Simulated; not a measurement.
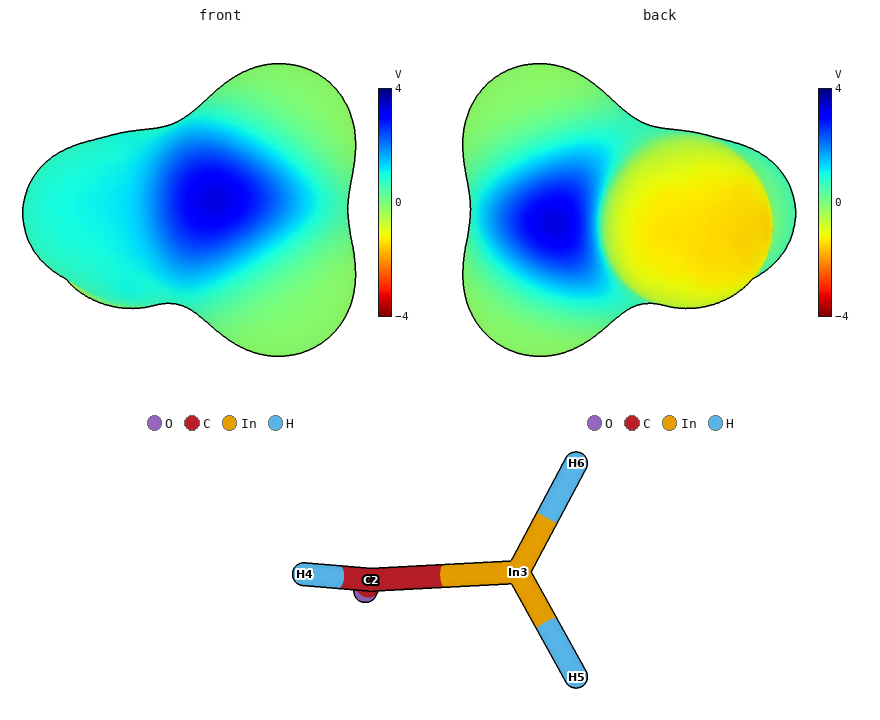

Figure 1: CH3InO (SMILES O=[CH][InH2]). The molecular electrostatic potential painted on the density surface at 0.002 e/bohr³, seen from the front and from behind; the colour scale runs from red (negative) to blue (positive). The bare structure is drawn below in the same view.

Geometry: PBE0-D4/def2-TZVP; core potentials replace the inner electrons of In.

Level of theory: RKS PBE0-D4/def2-TZVPP.

```xyz
6

O    -1.0971   -1.5926    0.4897
C    -0.0881   -1.1975   -0.0374
In    0.1908    0.9994   -0.0387
H     0.6183   -1.9442   -0.4772
H    -0.5136    1.9263   -1.3103
H     0.9318    1.7445    1.3278
```

Where is the surface potential most negative and most positive?

The most negative region (about −1.5 V, or −35 kcal/mol for a unit charge) lies over O1, the most positive (about +3.3 V, or +76 kcal/mol for a unit charge) over In3. O1 is a likely acceptor of a hydrogen bond.

Timing: the PBE0-D4/def2-TZVPP single point behind this (6 atoms in its input) took 2.1 s on 2 threads of Arm Neoverse V1. The command was `dft run in.yaml --threads 2 --pin off --events-out ev --progress --plain --max-ram 4352MiB`. The host was shared, and the program was a development build.
